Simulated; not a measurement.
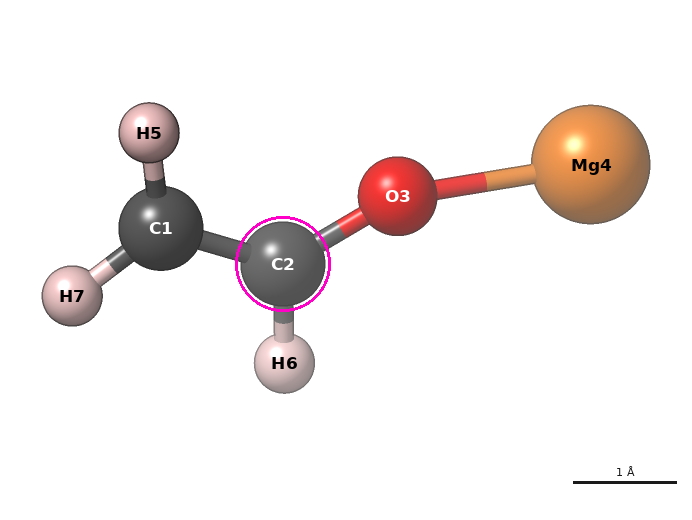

Orthographic view. Atoms fade into the background with distance from the viewer. The species has charge −1 and is a spin singlet. The geometry was computed by an optimisation with PBE-D4/def2-SVPD. No frequency run is at hand to confirm it as a minimum.

Name the neighbours of the circled atom.

Answer. The circled atom is C2; it is bonded to C1, O3, H6.

Which two atoms are farthest apart in space?

Answer. Mg4 and H7, 5.31 Å.

Which atom is nearest the viewer?

Answer. H5, 1.0 Å in front of the mean position.

Run time: the run behind this (7 atoms in its input) took 22 s of wall time on 2 threads of Intel Xeon at 2.7 GHz. The host was shared with other jobs. The program was a development build.
